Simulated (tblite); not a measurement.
C3H12N2Si3: geometry relaxation (part 1 of 2)

The run: geometry relaxation of C3H12N2Si3. Method and program: GFN2-xTB geometry optimisation, gas phase (tblite 0.8.0).

It belongs to a series of runs on one base structure; here: constitutional isomer.

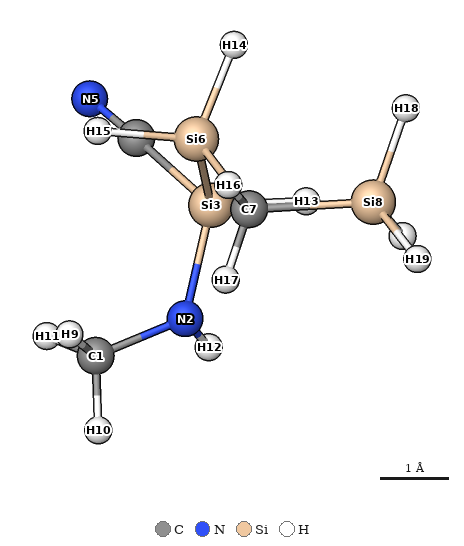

Figure 1. The input geometry (ball-and-stick view, seen at a tilt; atoms are numbered from 1 in the order of the input).

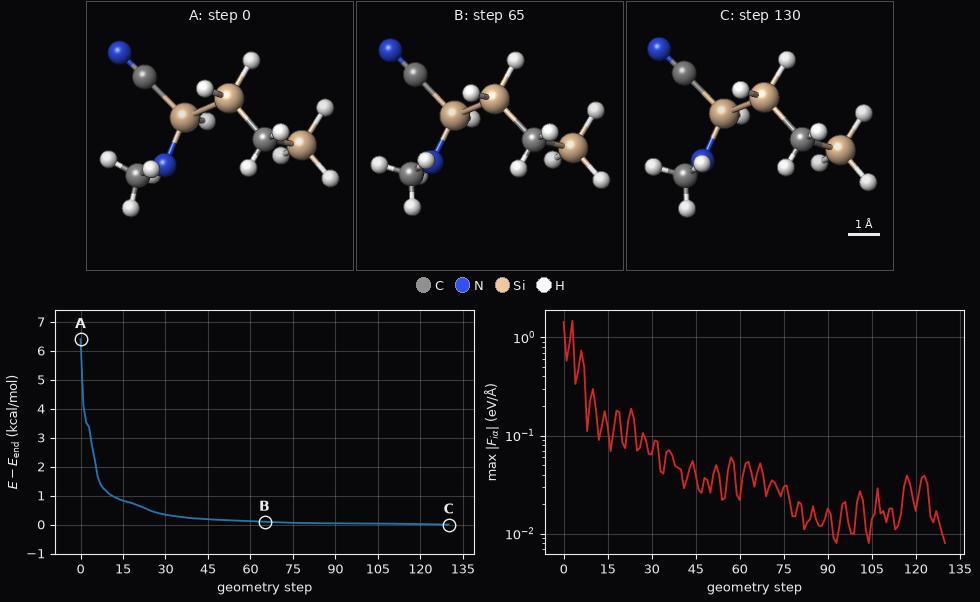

Figure 2. Frames of the relaxation (ball-and-stick view, seen at a tilt) above the curves, on which the letters mark them (steps are counted from 0).

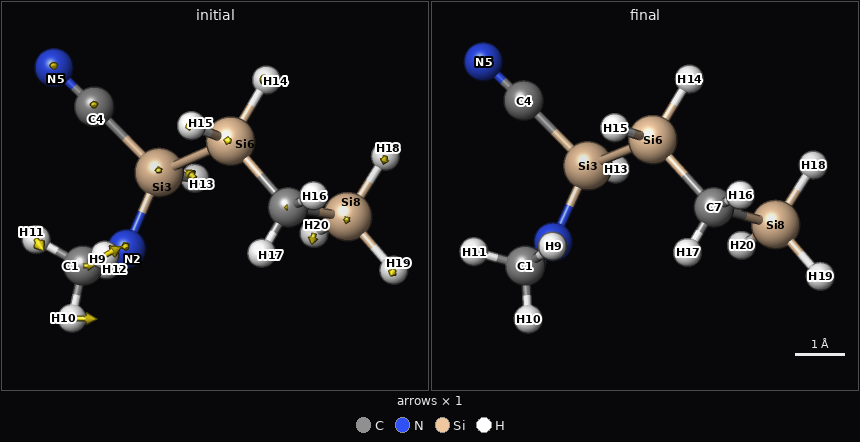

Figure 3. Before (left) and after (right) the relaxation, at one scale (ball-and-stick view, seen at a tilt). The yellow arrows give the displacements, at true length. The largest move after the best rigid fit is that of H10, 0.54 Å. Largest moves by element: H 0.54 Å, C 0.25 Å, N 0.20 Å, Si 0.18 Å. Distances before and after: C7–Si8 1.842 → 1.899 Å, Si6–C7 1.849 → 1.904 Å, Si6–H14 1.495 → 1.470 Å, Si6–H15 1.496 → 1.476 Å. Among the angles that change: Si6–Si3–H13 109.5° → 120.9°, Si3–N2–H12 108.9° → 117.8°, C4–Si3–H13 110.7° → 102.3°. Over 130 geometry steps the energy falls by 6.40 kcal/mol. The largest force component goes from 1.4 to 0.008 eV/Å. (Atoms are counted from 1 in the order of the input.)

The input that produced these results follows, with the program's output.

## Input file
```
{"job": {"kind": "relax", "xc": "GFN2-xTB", "basis": "xTB"}, "charge": 0, "multiplicity": 1}
C     -2.689600    -0.620900     0.438200
N     -1.682700    -0.806400    -0.593400
Si    -0.642700     0.429000    -1.179800
C     -1.593000     1.941600    -1.812200
N     -2.193200     2.850100    -2.180100
Si     0.835600     1.192300     0.439200
C      1.620600    -0.205200     1.361800
Si     2.830700    -1.040700     0.251700
H     -2.263600    -0.236700     1.371400
H     -3.173100    -1.580200     0.675000
H     -3.485800     0.065500     0.099100
H     -2.117000    -1.271200    -1.382800
H      0.108600    -0.206400    -2.271200
H      1.871800     2.093500    -0.152000
H      0.070400     2.014000     1.427400
H      2.133700     0.172900     2.265400
H      0.860400    -0.909100     1.721800
H      3.892100    -0.117100    -0.185100
H      3.460400    -2.179400     0.961700
H      2.151400    -1.574900    -0.954700
```

The first line tells a small driver script what to run in tblite; the rest is the geometry in Å.

Launch command:
```bash
OMP_NUM_THREADS=1 python <driver script> task.json out
```

## Log
```
step      E/eV     max force
  0    -639.68470    1.738
  1    -639.78348    0.711
  2    -639.80956    1.098
  3    -639.81601    1.840
  4    -639.84279    0.459
  5    -639.86401    0.567
  6    -639.88946    0.886
  7    -639.90154    0.577
  8    -639.90782    0.121
  9    -639.91147    0.317
 10    -639.91568    0.398
 11    -639.91878    0.249
 12    -639.92101    0.099
 13    -639.92294    0.176
 14    -639.92486    0.251
 15    -639.92641    0.184
 16    -639.92752    0.073
 17    -639.92851    0.134
 18    -639.92981    0.220
 19    -639.93140    0.212
 20    -639.93301    0.100
 21    -639.93453    0.086
 22    -639.93622    0.182
 23    -639.93816    0.236
 24    -639.94017    0.178
 25    -639.94191    0.087
 26    -639.94329    0.096
 27    -639.94446    0.147
 28    -639.94555    0.126
 29    -639.94652    0.071
 30    -639.94737    0.077
 31    -639.94812    0.110
 32    -639.94881    0.109
 33    -639.94943    0.056
 34    -639.94997    0.055
 35    -639.95051    0.086
 36    -639.95107    0.086
 37    -639.95162    0.063
 38    -639.95210    0.051
 39    -639.95250    0.065
 40    -639.95283    0.062
 41    -639.95311    0.038
 42    -639.95337    0.045
 43    -639.95366    0.058
 44    -639.95398    0.068
 45    -639.95428    0.047
 46    -639.95452    0.035
 47    -639.95470    0.033
 48    -639.95487    0.050
 49    -639.95503    0.046
 50    -639.95520    0.029
 51    -639.95540    0.052
 52    -639.95565    0.074
 53    -639.95589    0.062
 54    -639.95606    0.032
 55    -639.95618    0.024
 56    -639.95633    0.055
 57    -639.95654    0.078
 58    -639.95677    0.073
 59    -639.95695    0.036
 60    -639.95707    0.023
 61    -639.95719    0.045
 62    -639.95738    0.062
 63    -639.95764    0.059
 64    -639.95789    0.042
 65    -639.95807    0.031
 66    -639.95823    0.054
 67    -639.95841    0.068
 68    -639.95857    0.053
 69    -639.95870    0.030
 70    -639.95882    0.037
 71    -639.95895    0.044
 72    -639.95912    0.040
 73    -639.95929    0.030
 74    -639.95942    0.026
 75    -639.95955    0.038
 76    -639.95966    0.039
 77    -639.95975    0.026
 78    -639.95982    0.016
 79    -639.95988    0.020
 80    -639.95995    0.029
 81    -639.96001    0.026
 82    -639.96006    0.013
 83    -639.96009    0.015
 84    -639.96012    0.016
 85    -639.96017    0.021
 86    -639.96020    0.015
 87    -639.96023    0.014
 88    -639.96025    0.014
 89    -639.96027    0.018
 90    -639.96030    0.024
 91    -639.96033    0.022
 92    -639.96035    0.010
 93    -639.96036    0.010
 94    -639.96038    0.015
 95    -639.96040    0.025
 96    -639.96044    0.025
 97    -639.96047    0.015
 98    -639.96049    0.011
 99    -639.96051    0.015
100    -639.96054    0.028
101    -639.96059    0.036
102    -639.96064    0.030
103    -639.96067    0.012
104    -639.96069    0.010
105    -639.96071    0.017
106    -639.96074    0.022
107    -639.96078    0.036
108    -639.96081    0.019
109    -639.96085    0.017
110    -639.96088    0.014
111    -639.96091    0.022
112    -639.96096    0.022
113    -639.96099    0.012
114    -639.96102    0.013
115    -639.96106    0.017
116    -639.96113    0.033
117    -639.96124    0.043
118    -639.96137    0.037
119    -639.96145    0.028
120    -639.96151    0.025
121    -639.96158    0.027
122    -639.96169    0.039
123    -639.96184    0.045
124    -639.96196    0.039
125    -639.96202    0.018
126    -639.96206    0.015
127    -639.96209    0.020
128    -639.96214    0.017
129    -639.96216    0.011
130    -639.96218    0.010
```

## Trajectory as extended XYZ (Å, eV, eV/Å), 11 of the 131 frames kept, from step=0 to step=130
```
20
Properties=species:S:1:pos:R:3:forces:R:3 step=0 energy=-639.68470
C    -2.6896   -0.6209    0.4382   -0.3870  -0.0400   0.0470
N    -1.6827   -0.8064   -0.5934   -0.4620  -0.1190  -0.1080
Si   -0.6427    0.4290   -1.1798    0.7220   0.6410   0.3150
C    -1.5930    1.9416   -1.8122    0.0320  -0.1470  -0.2110
N    -2.1932    2.8501   -2.1801    0.1430  -0.2100   0.1470
Si    0.8356    1.1923    0.4392   -0.9660   1.4040  -0.3400
C     1.6206   -0.2052    1.3618   -0.1140  -0.1110   1.4340
Si    2.8307   -1.0407    0.2517    1.0420  -1.1200  -0.7770
H    -2.2636   -0.2367    1.3714    0.1240   0.0360  -0.3750
H    -3.1731   -1.5802    0.6750    0.2170   0.1470  -0.1160
H    -3.4858    0.0655    0.0991    0.1950  -0.0830   0.2240
H    -2.1170   -1.2712   -1.3828   -0.0620  -0.3060   0.1330
H     0.1086   -0.2064   -2.2712   -0.3270   0.0580  -0.1870
H     1.8718    2.0935   -0.1520   -0.2760  -0.2700   0.2020
H     0.0704    2.0140    1.4274    0.2420  -0.0720  -0.1430
H     2.1337    0.1729    2.2654   -0.1990  -0.1670  -0.3510
H     0.8604   -0.9091    1.7218    0.1590   0.1260  -0.0970
H     3.8921   -0.1171   -0.1851   -0.1290  -0.0750   0.0760
H     3.4604   -2.1794    0.9617   -0.0770   0.1940  -0.1270
H     2.1514   -1.5749   -0.9547    0.1240   0.1150   0.2510
20
Properties=species:S:1:pos:R:3:forces:R:3 step=13 energy=-639.92294
C    -2.6975   -0.6050    0.4187    0.0020  -0.0400  -0.0090
N    -1.7390   -0.7785   -0.6517    0.0050   0.0510  -0.0230
Si   -0.6224    0.4367   -1.1630    0.0340   0.0540  -0.0150
C    -1.5556    1.9168   -1.8537   -0.1190   0.1240  -0.0380
N    -2.1870    2.8201   -2.1779    0.1020  -0.1150   0.0150
Si    0.7602    1.2613    0.5014   -0.0210  -0.0270  -0.0110
C     1.6289   -0.1949    1.3680   -0.0070   0.0050   0.0000
Si    2.8711   -1.0948    0.2486    0.0090  -0.0140  -0.0030
H    -2.1914   -0.2091    1.3001    0.0030   0.0220  -0.0690
H    -3.1337   -1.5713    0.6726    0.0060  -0.0140   0.0600
H    -3.5159    0.0776    0.1549    0.0770  -0.0130  -0.0060
H    -2.1123   -1.3674   -1.3834   -0.0340   0.0040   0.0470
H    -0.0027   -0.1783   -2.3461   -0.0360   0.0240   0.0040
H     1.8100    2.0998   -0.1025   -0.0500   0.0280   0.0260
H     0.0761    2.1077    1.4991    0.0130  -0.0550  -0.0090
H     2.1517    0.1634    2.2571   -0.0750  -0.0360  -0.0360
H     0.8759   -0.9086    1.7088    0.0620   0.0360   0.0510
H     3.9062   -0.1507   -0.1722    0.0420   0.0090   0.0010
H     3.4965   -2.2125    0.9589   -0.0010  -0.0100   0.0310
H     2.1756   -1.6017   -0.9361   -0.0120  -0.0350  -0.0160
20
Properties=species:S:1:pos:R:3:forces:R:3 step=26 energy=-639.94329
C    -2.6513   -0.5932    0.4235   -0.0030  -0.0060   0.0380
N    -1.7322   -0.7781   -0.6766   -0.0470   0.0560   0.0110
Si   -0.6521    0.4664   -1.1951   -0.0210  -0.0320  -0.0360
C    -1.5975    1.9453   -1.8775    0.0750  -0.0500   0.0320
N    -2.1834    2.8587   -2.2478   -0.0630   0.0600  -0.0210
Si    0.7235    1.2341    0.4992   -0.0020  -0.0150   0.0050
C     1.6315   -0.2052    1.3542    0.0460  -0.0210  -0.0600
Si    2.8856   -1.1251    0.2630    0.0250   0.0000  -0.0310
H    -2.1219   -0.1353    1.2574    0.0180   0.0200   0.0190
H    -3.0447   -1.5566    0.7474    0.0040  -0.0320   0.0260
H    -3.4964    0.0542    0.1629   -0.0090  -0.0100  -0.0050
H    -2.1404   -1.3722   -1.3850    0.0410   0.0380  -0.0100
H    -0.0695   -0.1188   -2.4062    0.0540  -0.0160  -0.0500
H     1.7203    2.1616   -0.0609    0.0030  -0.0300   0.0100
H     0.0291    2.0008    1.5489   -0.0660   0.0070   0.0110
H     2.1532    0.1857    2.2280   -0.0110  -0.0210   0.0180
H     0.9065   -0.9297    1.7280   -0.0210   0.0510   0.0140
H     3.9378   -0.1957   -0.1593   -0.0180  -0.0210   0.0080
H     3.4945   -2.2268    1.0183   -0.0210   0.0240  -0.0140
H     2.2024   -1.6593   -0.9208    0.0150  -0.0020   0.0330
```

Run time: the GFN2-xTB geometry optimisation behind this (20 atoms in its input) needed 6.8 s (wall time) on one thread of Intel Xeon at 2.5 GHz, with a peak memory of 0.18 GiB. The host was shared with other jobs.
